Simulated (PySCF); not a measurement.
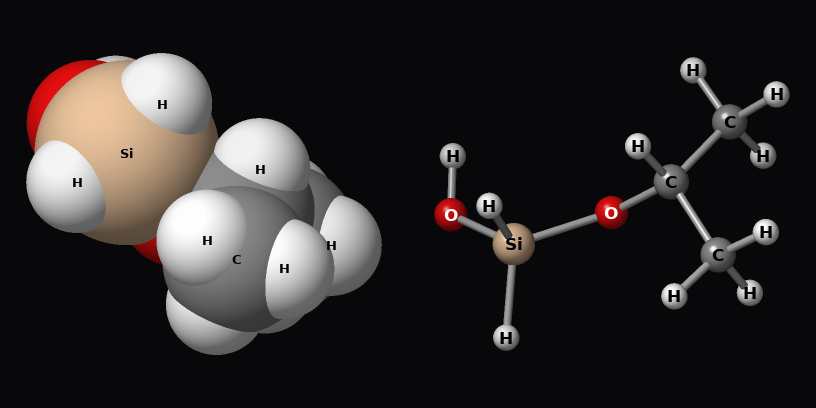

(Drawn from a calculation with PySCF.)

Both panels show the same species.

What is the molecular formula?

C₃H₁₀O₂Si, 16 atoms: 3 carbon, 10 hydrogen, 2 oxygen and 1 silicon.

Name functional groups in it.

Among them: Si–H bond, Si–O bond.

Describe its rings.

It has no ring.

What is the point group of this geometry?

C1.

The PBE0-D3(BJ)/def2-SVP geometry optimisation behind this (16 atoms in its input) took 2.4 min (wall time) on one thread (processor not recorded).
